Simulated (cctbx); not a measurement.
# Bonding in the diffraction of CdAu

CdAu (space group Pm3̄m, No. 221); a = 3.387 Å. Static structure factors of the conventional cell, from a PBE density from GPAW (a 450 eV cutoff and 7 × 7 × 7 k-points), are set against those of free spherical atoms at the same places. The geometry is the one relaxed with PBE.

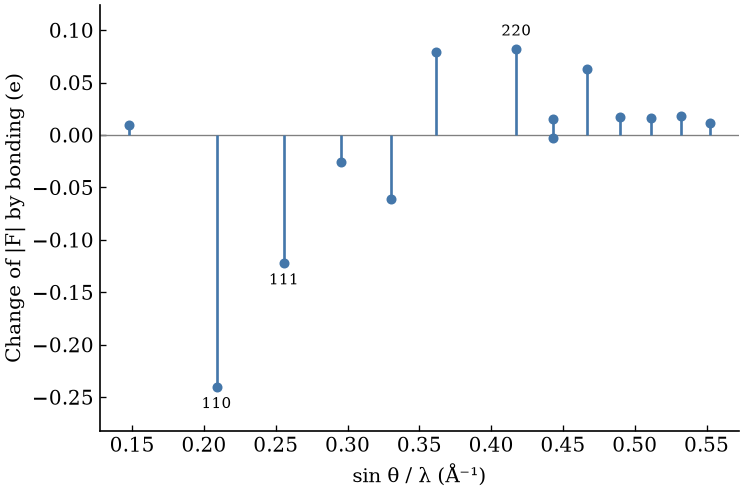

Among the reflections shown the largest change is on 110: |F| goes from 104.86 to 104.62 e, a change of −0.2 %. Past 0.36 Å⁻¹ no reflection shown changes by more than 0.09 e. Bonding rearranges the outer electrons, which are spread out and therefore scatter to small angles alone.

```
reflection  d (Å)  free atoms (e)  crystal (e)  change (e)
       100  3.387           29.44        29.45       0.010
       110  2.395          104.86       104.62      −0.240
       111  1.956           27.10        26.98      −0.122
       200  1.694           93.15        93.13      −0.026
       210  1.515           25.52        25.45      −0.061
       211  1.383           85.19        85.27       0.079
       220  1.198           79.25        79.34       0.082
       221  1.129           23.24        23.23      −0.003
```

The run says nothing on whether this crystal structure is the stable one.

Unless a measurement is named, the values are calculated.

Measured cost of this study's runs, whether or not they are used above (CdAu), on shared hosts:

| program | run | level | atoms | k-mesh | cutoff | hardware | wall time |
| --- | --- | --- | --- | --- | --- | --- | --- |
| GPAW | SCF and density | PBE | 2 | 7×7×7 | 450 eV | 4 MPI ranks of Arm Neoverse V2 | 4.7 s |
| cctbx | structure factors | – | – | – | – | 1 thread of Arm Neoverse V2 | 0.23 s |

Each time is that of one step. Some steps read the files of earlier runs, which need not all be listed here.
